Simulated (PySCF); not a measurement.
# Geometry relaxation, with input and output: CH₂O₂

CH₂O₂, SMILES O=CO, computed with PBE0/def2-TZVP, RKS, dispersion D4 (PySCF 2.14.0).

The atoms were displaced at random from an optimised geometry.

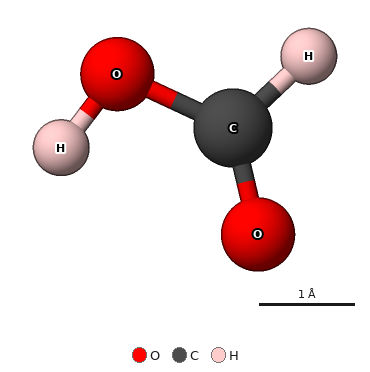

Fig. 1: The input geometry (ball-and-stick view, seen on its broad side).

Input (input.py):
```python
from pyscf import gto, dft
from pyscf.geomopt.geometric_solver import kernel as optimise

mol = gto.M(
    atom='input.xyz',
    spin=0,
    verbose=3,
    max_memory=1860,
    basis='def2-tzvp',
)

mf = dft.RKS(mol, xc='pbe0')
mf = mf.density_fit(auxbasis='def2-universal-jkfit')
mf.disp = 'd4'
mf.max_cycle = 100
mf.grids.level = 4
mf.conv_tol = 1e-09
converged, mol_eq = optimise(mf, maxsteps=100)
print('converged:', converged)
print(mol_eq.tostring())

mf.reset(mol_eq)
mol = mol_eq
mf.kernel()
energy = mf.e_tot
print('E(%s) = %.9f' % ('PBE0', energy))
```

File input.xyz:
```
5

O     -0.369709    -0.417570     1.179370
C     -0.198794    -0.336891     0.040252
O      0.483348     0.603819    -0.632201
H     -0.666467    -1.064452    -0.648091
H      0.776829     1.199632     0.082746
```

Machine: 1 thread of Arm Neoverse V1, 24 GiB of memory available, shared host.

Launch command:
```bash
OMP_NUM_THREADS=1 python input.py
```

Log:
```
#|     Arguments passed to driver run_optimizer():      |#
customengine              <pyscf.geomopt.geometric_solver.PySCFEngine object>
maxiter                   100
----------------------------------------------------------
Custom engine selected.
Bonds will be generated from interatomic distances less than 1.20 times sum of covalent radii
15 internal coordinates being used (instead of 15 Cartesians)
Internal coordinate system (atoms numbered from 1):
Distance 1-2
Distance 2-3
Distance 2-4
Distance 3-5
Angle 1-2-4
Angle 3-2-4
Angle 2-3-5
Out-of-Plane 2-1-3-4
Dihedral 1-2-3-5
Dihedral 4-2-3-5
Translation-X 1-5
Translation-Y 1-5
Translation-Z 1-5
Rotation-A 1-5
Rotation-B 1-5
Rotation-C 1-5
<class 'geometric.internal.Distance'> : 4
<class 'geometric.internal.Angle'> : 3
<class 'geometric.internal.OutOfPlane'> : 1
<class 'geometric.internal.Dihedral'> : 2
<class 'geometric.internal.TranslationX'> : 1
<class 'geometric.internal.TranslationY'> : 1
<class 'geometric.internal.TranslationZ'> : 1
<class 'geometric.internal.RotationA'> : 1
<class 'geometric.internal.RotationB'> : 1
<class 'geometric.internal.RotationC'> : 1
> ===== Optimization Info: ====
> Job type: Energy minimization
> Maximum number of optimization cycles: 100
> Initial / maximum trust radius (Angstrom): 0.100 / 0.300
> Convergence Criteria:
> Will converge when all 5 criteria are reached:
>  |Delta-E| < 1.00e-06
>  RMS-Grad  < 3.00e-04
>  Max-Grad  < 4.50e-04
>  RMS-Disp  < 1.20e-03
>  Max-Disp  < 1.80e-03
> === End Optimization Info ===

Geometry optimization cycle 1
Cartesian coordinates (Angstrom)
 Atom        New coordinates             dX        dY        dZ
   O  -0.369709  -0.417570   1.179370    0.000000  0.000000  0.000000
   C  -0.198794  -0.336891   0.040252    0.000000  0.000000  0.000000
   O   0.483348   0.603819  -0.632201    0.000000  0.000000  0.000000
   H  -0.666467  -1.064452  -0.648091    0.000000  0.000000  0.000000
   H   0.776829   1.199632   0.082746    0.000000  0.000000  0.000000

WARN: Mole.unit (angstrom) is changed to Bohr

converged SCF energy = -189.636796743693
--------------- DFRKS_Scanner gradients ---------------
         x                y                z
0 O     0.0015623714    -0.0056379501    -0.0786597380
1 C     0.0084645275     0.0132462897     0.0816174854
2 O     0.0002252866    -0.0017636469    -0.0183115436
3 H    -0.0064928818    -0.0034474377     0.0069219518
4 H    -0.0037559952    -0.0023936637     0.0084283673
----------------------------------------------
cycle 1: E = -189.636796744  dE = -189.637  norm(grad) = 0.116882
Step    0 : Gradient = 5.227e-02/8.312e-02 (rms/max) Energy = -189.6367967437
Hessian Eigenvalues: 2.30000e-02 3.26438e-02 5.00000e-02 ... 5.22003e-01 5.66367e-01 1.31332e+00

Geometry optimization cycle 2
Cartesian coordinates (Angstrom)
 Atom        New coordinates             dX        dY        dZ
   O  -0.280987  -0.297450   1.173173    0.088722  0.120120 -0.006197
   C  -0.267736  -0.374336  -0.010154   -0.068942 -0.037445 -0.050406
   O   0.461421   0.602639  -0.572016   -0.021927 -0.001180  0.060185
   H  -0.674356  -1.129707  -0.705490   -0.007889 -0.065255 -0.057399
   H   0.786690   1.183202   0.136746    0.009861 -0.016430  0.054000
converged SCF energy = -189.628844058236
--------------- DFRKS_Scanner gradients ---------------
         x                y                z
0 O     0.0323440068     0.0370821080    -0.0364566372
1 C    -0.0391664464    -0.0407526207    -0.0093578909
2 O     0.0013661252     0.0015784161     0.0488563155
3 H    -0.0002483961    -0.0068640575    -0.0038433282
4 H     0.0057030515     0.0089539252     0.0008014713
----------------------------------------------
cycle 2: E = -189.628844058  dE = 0.00795269  norm(grad) = 0.0979757
Step    1 : Displace = 9.596e-02/1.495e-01 (rms/max) Trust = 1.000e-01 (=) Grad = 4.382e-02/6.124e-02 (rms/max) E (change) = -189.6288440582 (+7.953e-03) Quality = -1.118
Rejecting step - quality is lower than -1.0
Hessian Eigenvalues: 2.30000e-02 3.26438e-02 5.00000e-02 ... 5.22003e-01 5.66367e-01 1.31332e+00

Geometry optimization cycle 3
Cartesian coordinates (Angstrom)
 Atom        New coordinates             dX        dY        dZ
   O  -0.328185  -0.355747   1.189486   -0.047199 -0.058298  0.016313
   C  -0.222664  -0.364744   0.011396    0.045072  0.009591  0.021549
   O   0.476751   0.602432  -0.602885    0.015330 -0.000207 -0.030870
   H  -0.677325  -1.093088  -0.683564   -0.002969  0.036619  0.021926
   H   0.776585   1.195636   0.107691   -0.010105  0.012434 -0.029055
converged SCF energy = -189.639200722847
--------------- DFRKS_Scanner gradients ---------------
         x                y                z
0 O     0.0107387175     0.0141794289    -0.0258981382
1 C    -0.0087387411    -0.0180340805     0.0108089377
2 O     0.0023157732     0.0046968899     0.0121203692
3 H    -0.0050266352    -0.0042368421    -0.0004235847
4 H     0.0007130536     0.0033962617     0.0033953438
----------------------------------------------
cycle 3: E = -189.639200723  dE = -0.0103567  norm(grad) = 0.0417949
Step    2 : Displace = 4.810e-02/7.517e-02 (rms/max) Trust = 4.798e-02 (x) Grad = 1.869e-02/3.142e-02 (rms/max) E (change) = -189.6392007228 (-2.404e-03) Quality = 0.407
Hessian Eigenvalues: 2.29913e-02 3.24018e-02 5.00000e-02 ... 5.66325e-01 5.96886e-01 8.91575e-01

Geometry optimization cycle 4
Cartesian coordinates (Angstrom)
 Atom        New coordinates             dX        dY        dZ
   O  -0.367500  -0.412844   1.228574   -0.039314 -0.057097  0.039089
   C  -0.221272  -0.350999   0.034833    0.001392  0.013745  0.023438
   O   0.472069   0.596932  -0.614807   -0.004682 -0.005500 -0.011922
   H  -0.652244  -1.061057  -0.687726    0.025081  0.032031 -0.004163
   H   0.794085   1.212435   0.061241    0.017500  0.016799 -0.046450
converged SCF energy = -189.641279746916
--------------- DFRKS_Scanner gradients ---------------
         x                y                z
0 O    -0.0033055915    -0.0021853664     0.0176170659
1 C     0.0019211578    -0.0012985316    -0.0114037806
2 O     0.0043560897     0.0045092835    -0.0058320956
3 H    -0.0016421185    -0.0007033121    -0.0009584135
4 H    -0.0013252211    -0.0003182571     0.0005771671
----------------------------------------------
cycle 4: E = -189.641279747  dE = -0.00207902  norm(grad) = 0.0232618
Step    3 : Displace = 4.834e-02/7.907e-02 (rms/max) Trust = 4.798e-02 (=) Grad = 1.040e-02/1.806e-02 (rms/max) E (change) = -189.6412797469 (-2.079e-03) Quality = 0.573
Hessian Eigenvalues: 2.29955e-02 3.28116e-02 5.00000e-02 ... 5.55948e-01 8.21131e-01 1.03772e+00

Geometry optimization cycle 5
Cartesian coordinates (Angstrom)
 Atom        New coordinates             dX        dY        dZ
   O  -0.363961  -0.409551   1.220256    0.003539  0.003293 -0.008318
   C  -0.235594  -0.343059   0.034139   -0.014322  0.007940 -0.000695
   O   0.458831   0.599756  -0.610292   -0.013238  0.002824  0.004515
   H  -0.640424  -1.067770  -0.685138    0.011820 -0.006713  0.002588
   H   0.806080   1.204908   0.063147    0.011995 -0.007527  0.001906
converged SCF energy = -189.641500997002
--------------- DFRKS_Scanner gradients ---------------
         x                y                z
0 O     0.0013708966    -0.0009737172     0.0012255850
1 C    -0.0043797325     0.0017537226    -0.0014096880
2 O     0.0017960780    -0.0000501088    -0.0009807765
3 H     0.0012919353    -0.0008392376     0.0005763190
4 H    -0.0000751105     0.0001128769     0.0005885544
----------------------------------------------
cycle 5: E = -189.641500997  dE = -0.00022125  norm(grad) = 0.00598624
Step    4 : Displace = 1.386e-02/1.629e-02 (rms/max) Trust = 4.798e-02 (=) Grad = 2.677e-03/4.924e-03 (rms/max) E (change) = -189.6415009970 (-2.213e-04) Quality = 0.804
Hessian Eigenvalues: 2.11636e-02 4.99998e-02 5.00000e-02 ... 5.23867e-01 7.76694e-01 9.25606e-01

Geometry optimization cycle 6
Cartesian coordinates (Angstrom)
 Atom        New coordinates             dX        dY        dZ
   O  -0.370869  -0.407638   1.217852   -0.006908  0.001913 -0.002405
   C  -0.220092  -0.353376   0.037807    0.015502 -0.010317  0.003668
   O   0.451984   0.600293  -0.607768   -0.006846  0.000537  0.002523
   H  -0.643939  -1.061946  -0.685536   -0.003514  0.005824 -0.000398
   H   0.807583   1.206721   0.059759    0.001503  0.001813 -0.003389
converged SCF energy = -189.641480425533
--------------- DFRKS_Scanner gradients ---------------
         x                y                z
0 O    -0.0007725319     0.0013415674    -0.0062031564
1 C     0.0037706265    -0.0022323510     0.0045474251
2 O    -0.0026414206    -0.0006319935     0.0007992606
3 H    -0.0008042131     0.0014788834     0.0006644819
4 H     0.0004502669     0.0000484829     0.0001910864
----------------------------------------------
cycle 6: E = -189.641480426  dE = 2.05715e-05  norm(grad) = 0.00960667
Step    5 : Displace = 1.034e-02/1.893e-02 (rms/max) Trust = 6.785e-02 (+) Grad = 4.296e-03/6.393e-03 (rms/max) E (change) = -189.6414804255 (+2.057e-05) Quality = -0.165
Hessian Eigenvalues: 2.27472e-02 4.99995e-02 5.00000e-02 ... 5.40353e-01 8.20173e-01 9.61260e-01

Geometry optimization cycle 7
Cartesian coordinates (Angstrom)
 Atom        New coordinates             dX        dY        dZ
   O  -0.367850  -0.409944   1.221102    0.003019 -0.002306  0.003250
   C  -0.227507  -0.348649   0.036639   -0.007415  0.004727 -0.001168
   O   0.457024   0.599014  -0.608706    0.005040 -0.001279 -0.000937
   H  -0.643116  -1.064192  -0.686701    0.000823 -0.002247 -0.001165
   H   0.806086   1.207746   0.059801   -0.001497  0.001025  0.000042
converged SCF energy = -189.641563254035
--------------- DFRKS_Scanner gradients ---------------
         x                y                z
0 O    -0.0001037682    -0.0000803631     0.0002781903
1 C     0.0000678805    -0.0000167094    -0.0001294301
2 O     0.0000532956     0.0000928967    -0.0001848348
3 H    -0.0000288207    -0.0000111614     0.0000027773
4 H     0.0000150755     0.0000195314     0.0000327514
----------------------------------------------
cycle 7: E = -189.641563254  dE = -8.28285e-05  norm(grad) = 0.000405627
Step    6 : Displace = 5.328e-03/8.857e-03 (rms/max) Trust = 5.168e-03 (-) Grad = 1.814e-04/3.076e-04 (rms/max) E (change) = -189.6415632540 (-8.283e-05) Quality = 0.990
Hessian Eigenvalues: 2.27311e-02 4.99994e-02 5.00000e-02 ... 5.43294e-01 8.18429e-01 9.86305e-01

Geometry optimization cycle 8
Cartesian coordinates (Angstrom)
 Atom        New coordinates             dX        dY        dZ
   O  -0.367611  -0.409693   1.220980    0.000239  0.000251 -0.000121
   C  -0.227676  -0.348651   0.036612   -0.000169 -0.000002 -0.000027
   O   0.456903   0.598836  -0.608601   -0.000121 -0.000178  0.000105
   H  -0.643101  -1.064270  -0.686716    0.000015 -0.000078 -0.000015
   H   0.805927   1.207531   0.059888   -0.000159 -0.000215  0.000087
converged SCF energy = -189.641563374717
--------------- DFRKS_Scanner gradients ---------------
         x                y                z
0 O     0.0000033397    -0.0000024261    -0.0000176004
1 C    -0.0000137624     0.0000017110     0.0000280963
2 O     0.0000072458     0.0000065500    -0.0000122881
3 H     0.0000088483     0.0000048259    -0.0000004075
4 H    -0.0000020036    -0.0000064780     0.0000016653
----------------------------------------------
cycle 8: E = -189.641563375  dE = -1.20682e-07  norm(grad) = 4.12971e-05
```

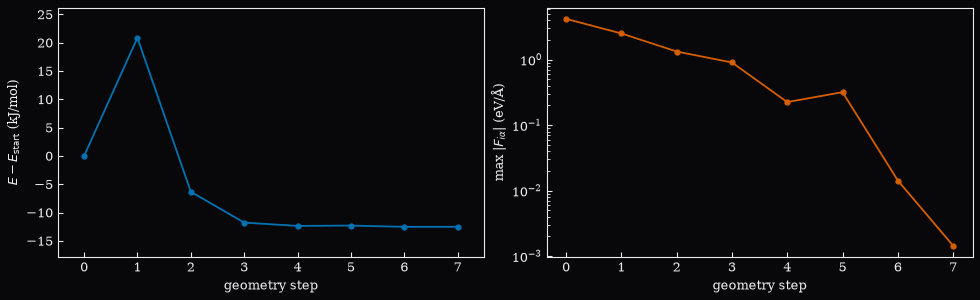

Fig. 2: Progress of the relaxation, step by step (steps are counted from 0).

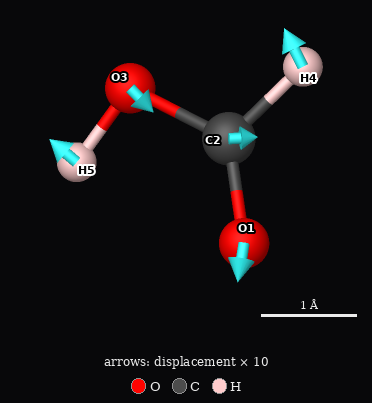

Fig. 3: The starting structure with the displacements as teal arrows, magnified 10 times (ball-and-stick view, seen at a tilt). The two geometries are laid on each other by the best rigid fit. The energy falls by 12.5 kJ/mol in 7 geometry steps. The largest force component goes from 4.2 to 0.0014 eV/Å. H4 moves most after the best rigid fit: 0.045 Å. Largest moves by element: H 0.045 Å, O 0.042 Å, C 0.031 Å. Among the contacts that change: O1–C2 1.155 → 1.194 Å, C2–O3 1.343 → 1.335 Å, O3–H5 0.976 → 0.969 Å, C2–H4 1.105 → 1.099 Å. Among the angles that change: C2–O3–H5 102.3° → 107.3°, O1–C2–H4 120.4° → 125.1°, O1–C2–O3 128.2° → 125.1°. (Atoms are counted from 1 in the order of the input.)

```
Step    7 : Displace = 2.360e-04/3.877e-04 (rms/max) Trust = 7.309e-03 (+) Grad = 1.847e-05/3.133e-05 (rms/max) E (change) = -189.6415633747 (-1.207e-07) Quality = 0.965
Hessian Eigenvalues: 2.27311e-02 4.99994e-02 5.00000e-02 ... 5.43294e-01 8.18429e-01 9.86305e-01
Converged! =D

converged: True
O          -0.36761111       -0.40969346        1.22098034
C          -0.22767578       -0.34865146        0.03661213
O           0.45690317        0.59883600       -0.60860112
H          -0.64310071       -1.06427014       -0.68671608
H           0.80592735        1.20753116        0.05988782
converged SCF energy = -189.641563374763
E(PBE0) = -189.641563375
```

Trajectory as extended XYZ (Å, eV, eV/Å), 8 frames, from step=0 to step=7:
```
5
Properties=species:S:1:pos:R:3:forces:R:3 step=0 energy=-5160.28012
O    -0.3697   -0.4176    1.1794   -0.0803   0.2899   4.0448
C    -0.1988   -0.3369    0.0403   -0.4353  -0.6812  -4.1969
O     0.4833    0.6038   -0.6322   -0.0116   0.0907   0.9416
H    -0.6665   -1.0645   -0.6481    0.3339   0.1773  -0.3559
H     0.7768    1.1996    0.0827    0.1931   0.1231  -0.4334
5
Properties=species:S:1:pos:R:3:forces:R:3 step=1 energy=-5160.06372
O    -0.2810   -0.2974    1.1732   -1.6632  -1.9068   1.8747
C    -0.2677   -0.3743   -0.0102    2.0140   2.0956   0.4812
O     0.4614    0.6026   -0.5720   -0.0702  -0.0812  -2.5123
H    -0.6744   -1.1297   -0.7055    0.0128   0.3530   0.1976
H     0.7867    1.1832    0.1367   -0.2933  -0.4604  -0.0412
5
Properties=species:S:1:pos:R:3:forces:R:3 step=2 energy=-5160.34554
O    -0.3282   -0.3557    1.1895   -0.5522  -0.7291   1.3317
C    -0.2227   -0.3647    0.0114    0.4494   0.9274  -0.5558
O     0.4768    0.6024   -0.6029   -0.1191  -0.2415  -0.6233
H    -0.6773   -1.0931   -0.6836    0.2585   0.2179   0.0218
H     0.7766    1.1956    0.1077   -0.0367  -0.1746  -0.1746
5
Properties=species:S:1:pos:R:3:forces:R:3 step=3 energy=-5160.40211
O    -0.3675   -0.4128    1.2286    0.1700   0.1124  -0.9059
C    -0.2213   -0.3510    0.0348   -0.0988   0.0668   0.5864
O     0.4721    0.5969   -0.6148   -0.2240  -0.2319   0.2999
H    -0.6522   -1.0611   -0.6877    0.0844   0.0362   0.0493
H     0.7941    1.2124    0.0612    0.0681   0.0164  -0.0297
5
Properties=species:S:1:pos:R:3:forces:R:3 step=4 energy=-5160.40813
O    -0.3640   -0.4096    1.2203   -0.0705   0.0501  -0.0630
C    -0.2356   -0.3431    0.0341    0.2252  -0.0902   0.0725
O     0.4588    0.5998   -0.6103   -0.0924   0.0026   0.0504
H    -0.6404   -1.0678   -0.6851   -0.0664   0.0432  -0.0296
H     0.8061    1.2049    0.0631    0.0039  -0.0058  -0.0303
5
Properties=species:S:1:pos:R:3:forces:R:3 step=5 energy=-5160.40757
O    -0.3709   -0.4076    1.2179    0.0397  -0.0690   0.3190
C    -0.2201   -0.3534    0.0378   -0.1939   0.1148  -0.2338
O     0.4520    0.6003   -0.6078    0.1358   0.0325  -0.0411
H    -0.6439   -1.0619   -0.6855    0.0414  -0.0760  -0.0342
H     0.8076    1.2067    0.0598   -0.0232  -0.0025  -0.0098
5
Properties=species:S:1:pos:R:3:forces:R:3 step=6 energy=-5160.40983
O    -0.3679   -0.4099    1.2211    0.0053   0.0041  -0.0143
C    -0.2275   -0.3486    0.0366   -0.0035   0.0009   0.0067
O     0.4570    0.5990   -0.6087   -0.0027  -0.0048   0.0095
H    -0.6431   -1.0642   -0.6867    0.0015   0.0006  -0.0001
H     0.8061    1.2077    0.0598   -0.0008  -0.0010  -0.0017
5
Properties=species:S:1:pos:R:3:forces:R:3 step=7 energy=-5160.40983
O    -0.3676   -0.4097    1.2210   -0.0002   0.0001   0.0009
C    -0.2277   -0.3487    0.0366    0.0007  -0.0001  -0.0014
O     0.4569    0.5988   -0.6086   -0.0004  -0.0003   0.0006
H    -0.6431   -1.0643   -0.6867   -0.0005  -0.0002   0.0000
H     0.8059    1.2075    0.0599    0.0001   0.0003  -0.0001
```

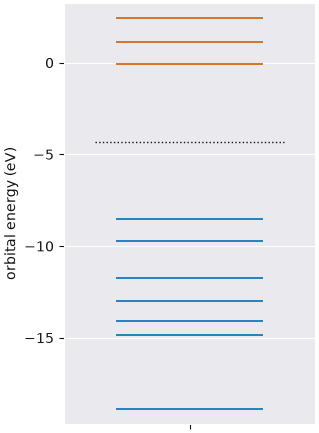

Fig. 4: Orbital energies near the frontier; the dotted line parts filled from empty levels, and levels within 0.02 eV of each other stand side by side. Highest filled −8.55 eV, lowest empty −0.09 eV, 8.46 eV apart.

Results in brief:

```json
{"quantity": "outcome", "value": "converged"}
{"quantity": "total energy", "value": "−189.641563 hartree"}
{"quantity": "dispersion energy", "value": "−0.001336 hartree"}
{"quantity": "basis functions", "value": "105"}
{"quantity": "HOMO", "value": "−8.55 eV"}
{"quantity": "LUMO", "value": "−0.09 eV"}
{"quantity": "dipole moment", "value": "1.55 D"}
{"quantity": "wall time", "value": "2 min"}
{"quantity": "peak memory", "value": "0.98 GiB"}
```
